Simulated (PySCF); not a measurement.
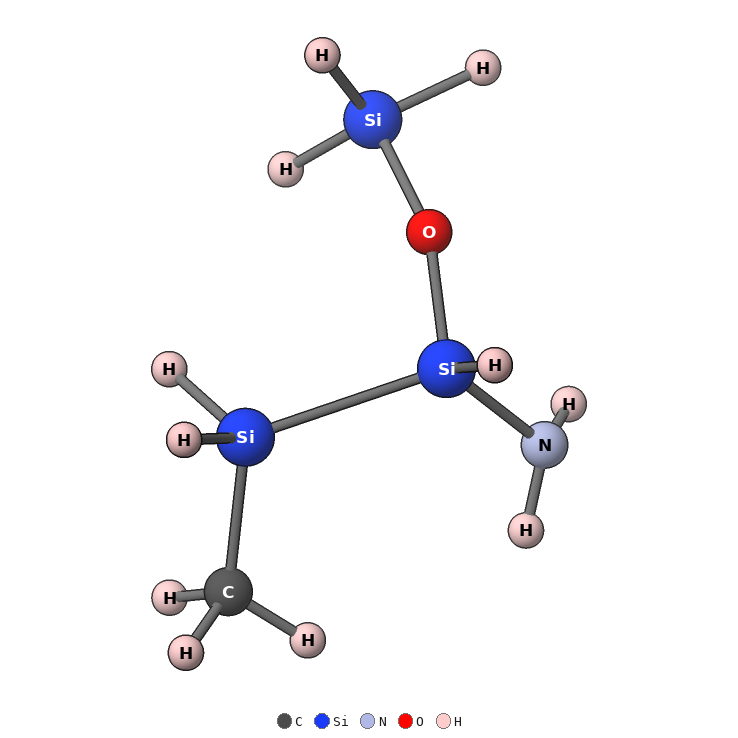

Geometry: a frame of a GFN2-xTB molecular-dynamics simulation, not a minimum. Properties computed with PBE0/pcSseg-1, gas phase (PySCF 2.14.0).

What is the HOMO–LUMO gap?

Answer. 6.43 eV.

Estimate the dipole moment.

Answer. 1.71 D.

Estimate the HOMO energy (Kohn–Sham orbital).

Answer. −6.81 eV.

Timing: the PBE0/pcSseg-1 NMR shielding run behind this (17 atoms in its input) needed 65 s on one thread (processor not recorded).
